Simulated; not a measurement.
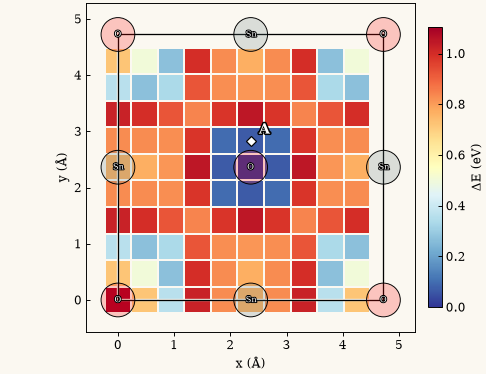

N on a two-dimensional sheet of SnO of the antiPbO type (4 atoms of substrate and one adsorbate in a 1 × 1 cell). N is moved over the surface cell; relaxed at each place: the height of the adsorbate's atoms; substrate rigid; the origin of the map has the adsorbate above O3. Places are given modulo a cell vector. The map is drawn in real space over the plane of the surface. The scan uses a 10 × 10 grid; 21 points were computed and 79 follow by symmetry. All energies are given in eV relative to the lowest grid point. Energies and slopes of some neighbouring points disagree (a jump in structure or state, or too coarse a mesh). The magnetic moment jumps between some neighbouring points. With one adsorbate in each 1 × 1 cell, its nearest image is 4.7 Å away, so neighbouring adsorbates interact. These are results of an electronic-structure code, DFT PBE+D3(BJ), scalar-relativistic, plane waves, PAW, not measurements. Settings: cutoff 420 eV, k-mesh 6×6×1, gaussian smearing 0.05 eV, spin-polarised.

The picture shows one coloured cell a grid point, labelled circles for the atoms of the top layer, the outline of one cell of the plane, the point A.

Is A at rest? If not, where is it pushed?

Answer. A, at (5/10, 6/10) of the cell vectors, is not a stationary point. The computed force is 0.71 eV/Å in the plane, pointing down in the picture (components 0.00 and −0.71 eV/Å).

PAW datasets: the set soft_1.

Time and hardware: the run behind this (5 atoms in its input) needed 15 min of wall time on one thread of AMD EPYC 9R45 (Zen 5). The command was `dft run input.yaml --threads 1 --pin off --max-ram 3072MiB --backend cpu --events-out ev --progress --plain --runs-dir out`. The host was shared, so the time is rough. The program was a development build.
